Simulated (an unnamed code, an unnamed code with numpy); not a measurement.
# GaN: Seebeck coefficient, 900 K against p-type doping, fitted and tested on a withheld row

System: GaN, 1 Ga and 1 N in the cell, space group F-43m. Cell as run: a = 3.181, b = 3.181, c = 3.181 Å, angles 60.0, 60.0, 60.0°, 2 atoms. From the study “Carriers in GaN”.

Method: DFT r2SCAN, scalar-relativistic, plane waves, PAW; PAW set soft_1 (unnamed code). Settings shared by all rows: cutoff 500 eV. The valence top is 3-fold degenerate, so holes have several branches whose masses depend on direction. Spin–orbit coupling, left out here, would split a branch off, which lowers the hole density of states and the p-type Seebeck coefficient. Semilocal functionals usually give gaps that are too small, and light masses that are too light along with them. Spin–orbit coupling is left out, which can shift and split bands of the heavier elements.

Boltzmann transport in rigid bands with a constant relaxation time, without phonon drag. Mean of the diagonal.

Results; the value marked ? is withheld:

| p-type doping (cm⁻³) | Seebeck coefficient, 900 K (μV/K) |
| --- | --- |
| 1.000e17 | 970.1 |
| 1.000e18 | 771.7 |
| 3.000e18 | 677.0 |
| 1.000e19 | 573.3 |
| 3.000e19 | 478.8 |
| 1.000e20 | 375.7 |
| 3.000e20 | ? |
| 1.000e21 | 186.2 |

What Seebeck coefficient, 900 K should the row at p-type doping = 3.000e20 cm⁻³ hold? Fit a suitable law to the other rows.

**Law.** For a non-degenerate semiconductor the Seebeck coefficient moves by (k/e) ln 10 = 198 μV/K for each decade of carriers, a straight line in log10 n. Only rows with |S| over 200 μV/K (a picked bound, near the onset of degeneracy) and past any maximum of |S| are used. In symbols, S = c0 + c1 log10 n, with Seebeck coefficient, 900 K in μV/K.

**Fit.** Least squares on 6 rows: the means are 18.659 for log10 n and 641.1 for the value; the sums about the means are Sxx = 5.80337 and Sxy = -1150.19. So c1 = Sxy/Sxx = -198.194 and c0 = 641.1 − c1 × 18.659 = 4339.2.

| p-type doping (cm⁻³) | log10 n | computed | fit | computed − fit |
| --- | --- | --- | --- | --- |
| 1.000e17 | 17 | 970.1 | 969.90 | 0.20 |
| 1.000e18 | 18 | 771.7 | 771.71 | -0.01 |
| 3.000e18 | 18.477 | 677.0 | 677.17 | -0.17 |
| 1.000e19 | 19 | 573.3 | 573.51 | -0.21 |
| 3.000e19 | 19.477 | 478.8 | 478.98 | -0.18 |
| 1.000e20 | 20 | 375.7 | 375.32 | 0.38 |

The slope is -198 μV/K a decade, 100 % of the non-degenerate 198.

**Prediction.** At p-type doping = 3.000e20 cm⁻³, log10 n = 20.477, so the law predicts 280.78 μV/K. The computed value is 282.9 μV/K, 2.12 above the prediction (0.8 % of it). The row lies beyond the fitted rows, so this is an extrapolation. The miss is 9.7 times the rms residual of the fit, 0.22.

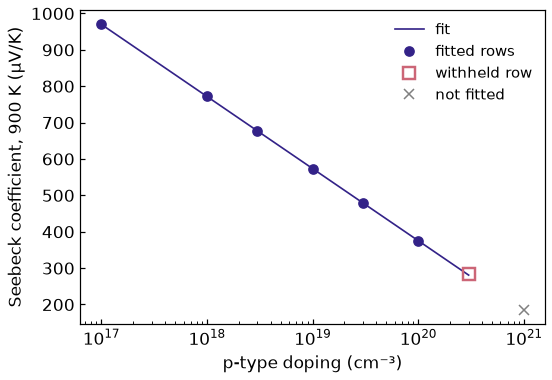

The rows, the fitted law and the withheld row.

Measured cost of this study's runs, whether or not they are used above (unnamed code, r2SCAN, GaN, 2 atoms, cutoff 500 eV), all on 8 threads of Intel Xeon at 2.70GHz, shared host:

| run | k-mesh | dense mesh | runs | wall time |
| --- | --- | --- | --- | --- |
| SCF | 8×8×8 | – | 1 | 1.1 s |
| cell relaxation | 10×10×10 | – | 2 | 2.3 to 4.2 s each |
| SCF, dense-mesh levels and bands, from a saved state | 10×10×10 | 18×18×18 | 1 | 2 s |
| SCF and states at listed k-points, from a saved state | 10×10×10 | – | 1 | 1.6 s |

Each time is that of one step. Some steps read the files of earlier runs, which need not all be listed here.

[Hosts, paths, dates, database ids (printed as entryN), source tags and the programs' standing remarks are cut or masked in the printed files.]
